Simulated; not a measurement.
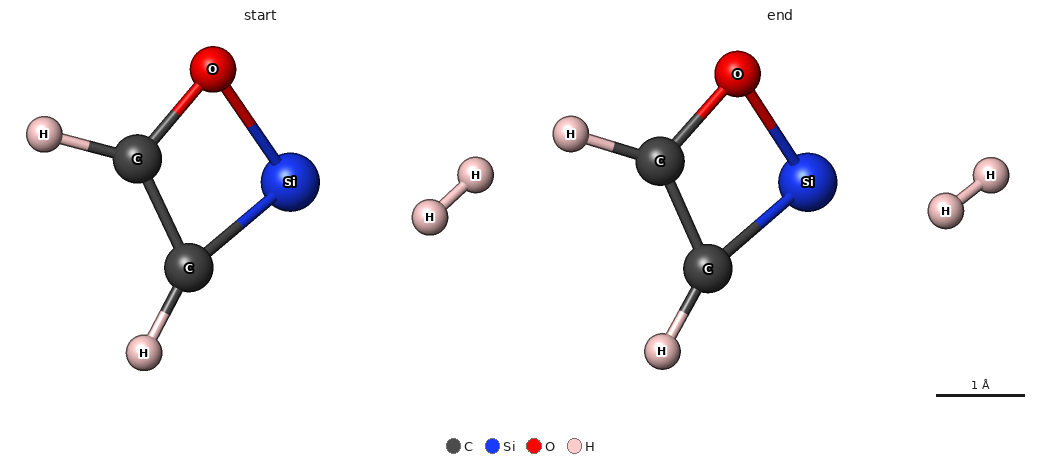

The structure of C2H4OSi before (left) and after (right) a relaxation, at one scale.

The picture is a ball-and-stick view, seen face on.



Level of theory: RKS PBE0-D4/def2-TZVP. (force threshold 0.005 eV/Å; at most 200 steps)

Question: Describe what moved and what it gained.

Answer: The energy falls by 0.074 eV in 10 geometry steps. Largest force component: 0.73 eV/Å at the start, 0.0019 eV/Å at the end. An H atom moves most after the best rigid fit: 0.10 Å. By element the largest moves are H 0.10 Å, O 0.08 Å, C 0.04 Å, Si 0.04 Å. Among the contacts that change: O–Si 1.831 → 1.758 Å, C–C 1.379 → 1.354 Å, H–H 0.774 → 0.751 Å, C–H 1.113 → 1.092 Å.

Limits of the set-up: the start holds two separate molecules, 2.6 Å apart at their closest, whose relative position is a soft coordinate.

Cost: the PBE0-D4/def2-TZVP run behind this (8 atoms in its input) took 38 s on 2 threads of Arm Neoverse V2. The command was `dft run in.yaml --threads 2 --pin off --events-out ev --progress --plain --max-ram 4352MiB`. The host was shared, and the program was a development build.
